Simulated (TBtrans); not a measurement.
# Eigenchannels: Sb chain with an S atom on top of one atom

The transmission of a Sb chain with an S atom on top of one atom is taken apart here into eigenchannels, independent ways through the junction (PBEsol in SIESTA and TBtrans, DZP basis). They are numbered by size at each energy, so that one number can stand for different waves at different energies. The atoms stand where they were built, without relaxation. Spin–orbit coupling is left out. Both spins are treated alike.

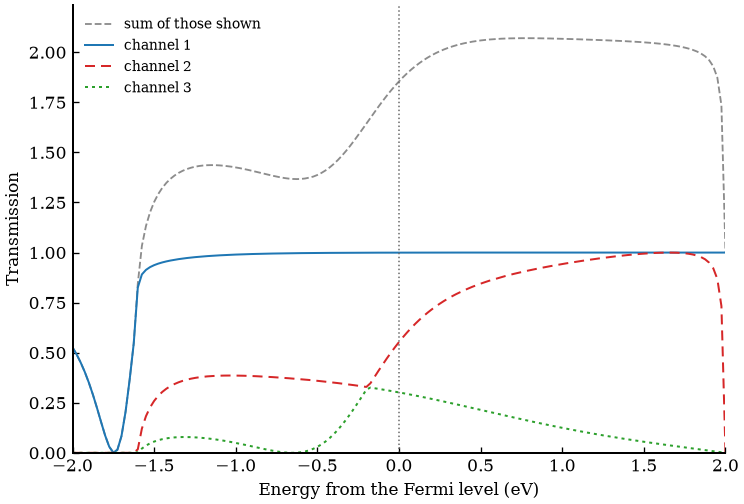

At the Fermi level channel 1, channel 2 and channel 3 pass 1.00, 0.55 and 0.30 of an electron wave for each spin. In this window channel 2 passes more than a tenth only between −1.57 and 1.98 eV. The leads are straight, evenly spaced chains, which a free chain of such atoms needn't be.

Unless a measurement is named, the values are calculated.

Run time: 2.5 s on 2 MPI ranks of Arm Neoverse V1, shared host (TBtrans, transmission, PBEsol, Sb11S, 12 atoms, k-mesh 1×1×2, basis DZP, transverse mesh 1×1). The earlier runs whose files it reads are not counted.
